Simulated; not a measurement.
# CH8SiTe: geometry optimisation

The task: find the minimum of CH8SiTe nearest to the start.

Computed with an electronic-structure code. Level: RKS PBE-D4/def2-SVPD.

**1. Where the work starts**

11 atoms, charge 0, spin multiplicity 1.

Atoms are counted from 1 here; the program's logs count them from 0.

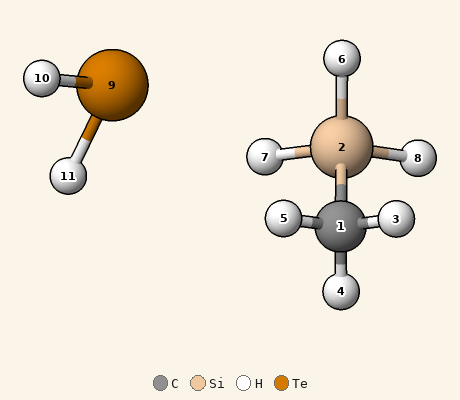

As it starts; carbon grey, silicon light orange, hydrogen white, tellurium orange; atoms are numbered from 1 in the order of the file.

As a file:

```xyz
11

C    -0.75242   -0.64085   -1.26406
Si    0.61120    0.66270   -1.17065
H    -0.50478   -1.42054   -2.01076
H    -1.71834   -0.18383   -1.55564
H    -0.88287   -1.13219   -0.28039
H     1.92939    0.04519   -0.79035
H     0.27954    1.71087   -0.13809
H     0.78096    1.35907   -2.49413
Te    0.67370   -0.00025    2.71719
H     0.41898   -1.07916    3.98173
H    -0.83545    0.67909    3.00517
```

**2. Relaxation**

The input, input.yaml:

```yaml
crystal:
  periodic: [false, false, false]
  atoms:
    - { symbol: C, position_ang: [-0.752423, -0.640852, -1.264062] }
    - { symbol: Si, position_ang: [0.611199, 0.662702, -1.170654] }
    - { symbol: H, position_ang: [-0.504782, -1.420541, -2.010764] }
    - { symbol: H, position_ang: [-1.718339, -0.183828, -1.555643] }
    - { symbol: H, position_ang: [-0.882867, -1.132189, -0.280388] }
    - { symbol: H, position_ang: [1.929387, 0.045194, -0.790349] }
    - { symbol: H, position_ang: [0.279542, 1.710865, -0.138095] }
    - { symbol: H, position_ang: [0.78096, 1.359068, -2.494129] }
    - { symbol: Te, position_ang: [0.673698, -0.00025, 2.717185] }
    - { symbol: H, position_ang: [0.418977, -1.079159, 3.981727] }
    - { symbol: H, position_ang: [-0.835453, 0.679091, 3.005171] }
basis:
  gaussian: { orbitals: def2-SVPD }
hamiltonian:
  xc: pbe
  dispersion: d4
output:
  forces: true
relax:
  f_tol: 0.003
  max_steps: 120
```

Started as:

```bash
$ dft run input.yaml --threads 1 --pin off --max-ram 2560MiB --backend cpu --events-out ev --progress --plain --runs-dir out
```

The log of the run:

```text
Warning: RAYON_NUM_THREADS=1 ignored (pool sized by the plan → 1); use --threads N
The last accepted step is kept in <dir> (removed where the run ends without a failure and the disk answers)
Engine: dft, aarch64-unknown-linux-gnu
Functional definition: PBE
  parameter kappa = 0.804
  parameter beta = 0.06672455060314922
  exchange = pbe_x(kappa = kappa, mu = beta*pi^2/3)
  correlation = pbe_c(beta = beta)
1289 factors; their error is unknown
mean field evaluation 1: about -16321.7348 eV, gradient 5.1e1 eV
mean field evaluation 2: about -16312.2878 eV, gradient 7.2e1 eV
mean field evaluation 4: about -16328.2408 eV, gradient 1.9e0 eV
mean field evaluation 8: about -16328.2543 eV, gradient 4.4e-2 eV
mean field evaluation 16: about -16328.2277 eV, gradient 5.7e-5 eV
mean field -16328.22766116 eV, -600.0512988774 hartree, gradient 1.1e-5 eV, S^2 0.000000; 0 other end points of the search recorded, 0 dependent functions left out
the calculation of the forces begins
reference -16328.22773561 eV, -600.0513016135 hartree; 26, 26 occupied and 117, 117 virtual orbitals, 1289 factors
relax step   1: F+E_penalty+E_count = -16328.42399972 eV  Δ(F+E_penalty+E_count) = +0.000e0 eV  max|allowed force component| = 1.972e-2 eV/Å  Δτ_max = 0.0000 Å  (27 SCF iters, accepted)
these checks for a lower state are left out or cut short: starts, cluster_reference, orbital_swaps, neighbouring_geometries, increment
1289 factors; their error is unknown
mean field -16328.22636886 eV, -600.0512513862 hartree, gradient 1.0e-5 eV, S^2 0.000000; 0 other end points of the search recorded, 0 dependent functions left out
the calculation of the forces begins
reference -16328.22644324 eV, -600.0512541195 hartree; 26, 26 occupied and 117, 117 virtual orbitals, 1289 factors
relax step   2: F+E_penalty+E_count = -16328.42424847 eV  Δ(F+E_penalty+E_count) = -2.488e-4 eV  max|allowed force component| = 1.073e-2 eV/Å  Δτ_max = 0.0254 Å  (28 SCF iters, accepted)
these checks for a lower state are left out or cut short: starts, cluster_reference, orbital_swaps, neighbouring_geometries, increment
1289 factors; their error is unknown
mean field evaluation 32: about -16328.2254 eV, gradient 1.0e-5 eV
mean field -16328.22541108 eV, -600.0512161883 hartree, gradient 1.0e-5 eV, S^2 0.000000; 0 other end points of the search recorded, 0 dependent functions left out
the calculation of the forces begins
reference -16328.22548541 eV, -600.0512189201 hartree; 26, 26 occupied and 117, 117 virtual orbitals, 1289 factors
relax step   3: F+E_penalty+E_count = -16328.42455746 eV  Δ(F+E_penalty+E_count) = -3.090e-4 eV  max|allowed force component| = 3.507e-2 eV/Å  Δτ_max = 0.0579 Å  (27 SCF iters, accepted)
these checks for a lower state are left out or cut short: starts, cluster_reference, orbital_swaps, neighbouring_geometries, increment
1289 factors; their error is unknown
mean field -16328.22599968 eV, -600.0512378193 hartree, gradient 1.0e-5 eV, S^2 0.000000; 0 other end points of the search recorded, 0 dependent functions left out
the calculation of the forces begins
reference -16328.22607399 eV, -600.0512405500 hartree; 26, 26 occupied and 117, 117 virtual orbitals, 1289 factors
relax step   4: F+E_penalty+E_count = -16328.42509035 eV  Δ(F+E_penalty+E_count) = -5.329e-4 eV  max|allowed force component| = 3.056e-2 eV/Å  Δτ_max = 0.0182 Å  (28 SCF iters, accepted)
these checks for a lower state are left out or cut short: starts, cluster_reference, orbital_swaps, neighbouring_geometries, increment
1289 factors; their error is unknown
mean field -16328.22659775 eV, -600.0512597979 hartree, gradient 1.3e-5 eV, S^2 0.000000; 0 other end points of the search recorded, 0 dependent functions left out
the calculation of the forces begins
reference -16328.22667196 eV, -600.0512625248 hartree; 26, 26 occupied and 117, 117 virtual orbitals, 1289 factors
relax step   5: F+E_penalty+E_count = -16328.42560557 eV  Δ(F+E_penalty+E_count) = -5.152e-4 eV  max|allowed force component| = 1.145e-1 eV/Å  Δτ_max = 0.0897 Å  (26 SCF iters, accepted)
these checks for a lower state are left out or cut short: starts, cluster_reference, orbital_swaps, neighbouring_geometries, increment
1289 factors; their error is unknown
mean field -16328.22754099 eV, -600.0512944612 hartree, gradient 1.1e-5 eV, S^2 0.000000; 0 other end points of the search recorded, 0 dependent functions left out
the calculation of the forces begins
reference -16328.22761519 eV, -600.0512971881 hartree; 26, 26 occupied and 117, 117 virtual orbitals, 1289 factors
relax step   6: F+E_penalty+E_count = -16328.42631706 eV  Δ(F+E_penalty+E_count) = -7.115e-4 eV  max|allowed force component| = 4.201e-2 eV/Å  Δτ_max = 0.0228 Å  (28 SCF iters, accepted)
these checks for a lower state are left out or cut short: starts, cluster_reference, orbital_swaps, neighbouring_geometries, increment
1289 factors; their error is unknown
mean field -16328.22796954 eV, -600.0513102102 hartree, gradient 1.0e-5 eV, S^2 0.000000; 0 other end points of the search recorded, 0 dependent functions left out
the calculation of the forces begins
reference -16328.22804369 eV, -600.0513129353 hartree; 26, 26 occupied and 117, 117 virtual orbitals, 1289 factors
relax step   7: F+E_penalty+E_count = -16328.42688236 eV  Δ(F+E_penalty+E_count) = -5.653e-4 eV  max|allowed force component| = 2.059e-2 eV/Å  Δτ_max = 0.0219 Å  (27 SCF iters, accepted)
these checks for a lower state are left out or cut short: starts, cluster_reference, orbital_swaps, neighbouring_geometries, increment
1289 factors; their error is unknown
mean field evaluation 64: about -16328.2285 eV, gradient 3.7e-5 eV
mean field -16328.22845418 eV, -600.0513280205 hartree, gradient 1.1e-5 eV, S^2 0.000000; 0 other end points of the search recorded, 0 dependent functions left out
the calculation of the forces begins
reference -16328.22852824 eV, -600.0513307422 hartree; 26, 26 occupied and 117, 117 virtual orbitals, 1289 factors
relax step   8: F+E_penalty+E_count = -16328.42761104 eV  Δ(F+E_penalty+E_count) = -7.287e-4 eV  max|allowed force component| = 1.940e-2 eV/Å  Δτ_max = 0.0607 Å  (27 SCF iters, accepted)
these checks for a lower state are left out or cut short: starts, cluster_reference, orbital_swaps, neighbouring_geometries, increment
1289 factors; their error is unknown
mean field -16328.22836868 eV, -600.0513248783 hartree, gradient 1.1e-5 eV, S^2 0.000000; 0 other end points of the search recorded, 0 dependent functions left out
the calculation of the forces begins
reference -16328.22844267 eV, -600.0513275973 hartree; 26, 26 occupied and 117, 117 virtual orbitals, 1289 factors
relax step   9: F+E_penalty+E_count = -16328.42765135 eV  Δ(F+E_penalty+E_count) = -4.031e-5 eV  max|allowed force component| = 2.052e-2 eV/Å  Δτ_max = 0.0451 Å  (27 SCF iters, accepted)
these checks for a lower state are left out or cut short: starts, cluster_reference, orbital_swaps, neighbouring_geometries, increment
1289 factors; their error is unknown
mean field -16328.22834998 eV, -600.0513241912 hartree, gradient 1.1e-5 eV, S^2 0.000000; 0 other end points of the search recorded, 0 dependent functions left out
the calculation of the forces begins
reference -16328.22842403 eV, -600.0513269124 hartree; 26, 26 occupied and 117, 117 virtual orbitals, 1289 factors
relax step  10: F+E_penalty+E_count = -16328.42726894 eV  Δ(F+E_penalty+E_count) = +3.824e-4 eV  max|allowed force component| = 3.338e-2 eV/Å  Δτ_max = 0.0406 Å  (27 SCF iters, rejected (line search))
these checks for a lower state are left out or cut short: starts, cluster_reference, orbital_swaps, neighbouring_geometries, increment
1289 factors; their error is unknown
mean field -16328.22880758 eV, -600.0513410075 hartree, gradient 8.3e-6 eV, S^2 0.000000; 0 other end points of the search recorded, 0 dependent functions left out
the calculation of the forces begins
reference -16328.22888161 eV, -600.0513437283 hartree; 26, 26 occupied and 117, 117 virtual orbitals, 1289 factors
relax step  11: F+E_penalty+E_count = -16328.42782506 eV  Δ(F+E_penalty+E_count) = -1.737e-4 eV  max|allowed force component| = 5.675e-3 eV/Å  Δτ_max = 0.0113 Å  (22 SCF iters, accepted)
these checks for a lower state are left out or cut short: starts, cluster_reference, orbital_swaps, neighbouring_geometries, increment
1289 factors; their error is unknown
mean field -16328.22876417 eV, -600.0513394122 hartree, gradient 2.5e-5 eV, S^2 0.000000; 0 other end points of the search recorded, 0 dependent functions left out
the calculation of the forces begins
reference -16328.22883820 eV, -600.0513421329 hartree; 26, 26 occupied and 117, 117 virtual orbitals, 1289 factors
relax step  12: F+E_penalty+E_count = -16328.42783997 eV  Δ(F+E_penalty+E_count) = -1.491e-5 eV  max|allowed force component| = 3.405e-3 eV/Å  Δτ_max = 0.0064 Å  (21 SCF iters, accepted)
these checks for a lower state are left out or cut short: starts, cluster_reference, orbital_swaps, neighbouring_geometries, increment
1289 factors; their error is unknown
mean field evaluation 96: about -16328.2287 eV, gradient 2.2e-4 eV
mean field -16328.22873831 eV, -600.0513384621 hartree, gradient 2.3e-5 eV, S^2 0.000000; 0 other end points of the search recorded, 0 dependent functions left out
the calculation of the forces begins
reference -16328.22881234 eV, -600.0513411827 hartree; 26, 26 occupied and 117, 117 virtual orbitals, 1289 factors
relax step  13: F+E_penalty+E_count = -16328.42784870 eV  Δ(F+E_penalty+E_count) = -8.730e-6 eV  max|allowed force component| = 1.348e-3 eV/Å  Δτ_max = 0.0053 Å  (21 SCF iters, accepted)
these checks for a lower state are left out or cut short: starts, cluster_reference, orbital_swaps, neighbouring_geometries, increment
1289 factors; their error is unknown
mean field -16328.22874023 eV, -600.0513385325 hartree, gradient 1.1e-5 eV, S^2 0.000000; 0 other end points of the search recorded, 0 dependent functions left out
the calculation of the forces begins
reference -16328.22881426 eV, -600.0513412532 hartree; 26, 26 occupied and 117, 117 virtual orbitals, 1289 factors
relax step  14: F+E_penalty+E_count = -16328.42785184 eV  Δ(F+E_penalty+E_count) = -3.146e-6 eV  max|allowed force component| = 2.217e-3 eV/Å  Δτ_max = 0.0032 Å  (21 SCF iters, accepted)
these checks for a lower state are left out or cut short: starts, cluster_reference, orbital_swaps, neighbouring_geometries, increment
1289 factors; their error is unknown
mean field -16328.22874899 eV, -600.0513388544 hartree, gradient 1.9e-5 eV, S^2 0.000000; 0 other end points of the search recorded, 0 dependent functions left out
the calculation of the forces begins
reference -16328.22882303 eV, -600.0513415754 hartree; 26, 26 occupied and 117, 117 virtual orbitals, 1289 factors
relax step  15: F+E_penalty+E_count = -16328.42785630 eV  Δ(F+E_penalty+E_count) = -4.453e-6 eV  max|allowed force component| = 2.759e-3 eV/Å  Δτ_max = 0.0054 Å  (21 SCF iters, accepted)
these checks for a lower state are left out or cut short: starts, cluster_reference, orbital_swaps, neighbouring_geometries, increment
1289 factors; their error is unknown
mean field -16328.22874220 eV, -600.0513386050 hartree, gradient 1.9e-5 eV, S^2 0.000000; 0 other end points of the search recorded, 0 dependent functions left out
the calculation of the forces begins
reference -16328.22881625 eV, -600.0513413262 hartree; 26, 26 occupied and 117, 117 virtual orbitals, 1289 factors
relax step  16: F+E_penalty+E_count = -16328.42786009 eV  Δ(F+E_penalty+E_count) = -3.794e-6 eV  max|allowed force component| = 1.789e-3 eV/Å  Δτ_max = 0.0052 Å  (21 SCF iters, accepted)
1289 factors; their error is unknown
mean field evaluation 128: about -16328.2287 eV, gradient 1.4e-1 eV
mean field -16328.22874220 eV, -600.0513386050 hartree, gradient 1.8e-5 eV, S^2 0.000000; 1 other end points of the search recorded, 0 dependent functions left out
the calculation of the forces begins
reference -16328.22881625 eV, -600.0513413262 hartree; 26, 26 occupied and 117, 117 virtual orbitals, 1289 factors
Total energy: -16328.42793414 eV, -600.0586587736 hartree
Atom 0 at    -0.741871    -0.661412    -1.255743 Å, force    -0.000448    -0.001789     0.000139 eV/Å
Atom 1 at     0.610120     0.651516    -1.135083 Å, force    -0.001462    -0.001539    -0.000183 eV/Å
Atom 2 at    -0.546412    -1.354038    -2.097549 Å, force    -0.000910     0.000856     0.001192 eV/Å
Atom 3 at    -1.733741    -0.196476    -1.418585 Å, force     0.001097    -0.000326    -0.000259 eV/Å
Atom 4 at    -0.786931    -1.254891    -0.322042 Å, force     0.000127     0.001339    -0.001213 eV/Å
Atom 5 at     1.955934     0.024709    -0.894682 Å, force     0.001573    -0.000599     0.000206 eV/Å
Atom 6 at     0.334808     1.601328     0.003630 Å, force    -0.000136     0.001369     0.001438 eV/Å
Atom 7 at     0.685353     1.467590    -2.397240 Å, force     0.000060     0.000829    -0.001197 eV/Å
Atom 8 at     0.713556    -0.066306     2.702423 Å, force     0.000902     0.000499     0.000092 eV/Å
Atom 9 at     0.278581    -0.931109     4.078196 Å, force     0.000076    -0.000752     0.000466 eV/Å
Atom 10 at    -0.769497     0.719189     2.736675 Å, force    -0.000881     0.000113    -0.000682 eV/Å
Dipole moment:    -0.132796    -0.123954    -0.018924 e Å
```

Wall time 76 s (1 thread of Arm Neoverse V2, shared host); peak memory 0.17 GiB.

Energy and force along the way:

```
step  energy from step 1 (eV)  largest force component (eV/Å)
   1                   0.0000                          0.0197
   2                  -0.0002                          0.0107
   3                  -0.0006                          0.0351
   4                  -0.0011                          0.0306
   5                  -0.0016                          0.1145
   6                  -0.0023                          0.0420
   7                  -0.0029                          0.0206
   8                  -0.0036                          0.0194
   9                  -0.0037                          0.0205
  10                  -0.0033                          0.0334
  11                  -0.0038                          0.0057
  12                  -0.0038                          0.0034
  13                  -0.0038                          0.0013
  14                  -0.0039                          0.0022
  15                  -0.0039                          0.0028
  16                  -0.0039                          0.0018
```

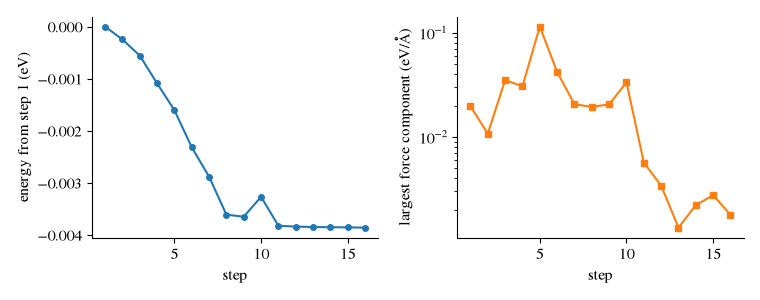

Energy and largest force along the relaxation.

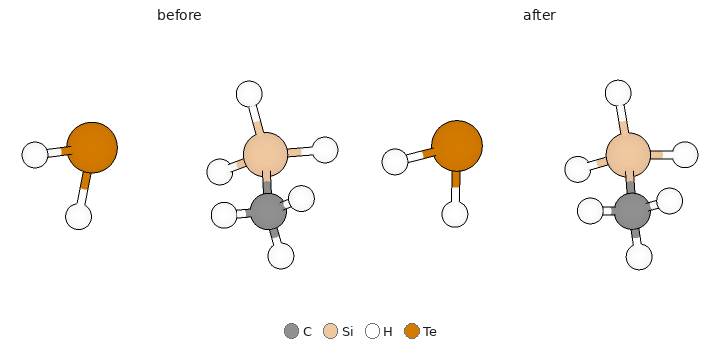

The geometry before (left) and after (right).

Bonds that changed most:

```
   bond  before (Å)  after (Å)  change (Å)
Te9–H11       1.680      1.679      -0.001
 Si2–H6       1.505      1.504      -0.001
Te9–H10       1.682      1.682      +0.001
 C1–Si2       1.889      1.888      -0.000
 Si2–H8       1.505      1.505      -0.000
  C1–H4       1.108      1.107      -0.000
  C1–H3       1.108      1.108      -0.000
 Si2–H7       1.508      1.508      -0.000
```

**3. Summary of results**

```
             quantity      value
        energy gained  0.0039 eV
root mean square move    0.158 Å
        dipole moment     0.88 D
```

Bond lengths: C1–Si2 1.888 Å, C1–H3 1.108 Å, C1–H4 1.107 Å, C1–H5 1.107 Å, Si2–H6 1.504 Å, Si2–H7 1.508 Å, Si2–H8 1.505 Å, Te9–H10 1.682 Å, Te9–H11 1.679 Å. Angles: Si2–C1–H3 110.9°, Si2–C1–H4 111.0°, Si2–C1–H5 110.4°, H3–C1–H4 108.0°, H3–C1–H5 108.2°, H4–C1–H5 108.2°, C1–Si2–H6 111.2°, C1–Si2–H7 110.8°, C1–Si2–H8 111.1°, H6–Si2–H7 107.8°, H6–Si2–H8 108.4°, H7–Si2–H8 107.5°, H10–Te9–H11 89.7°. No frequencies were computed here.
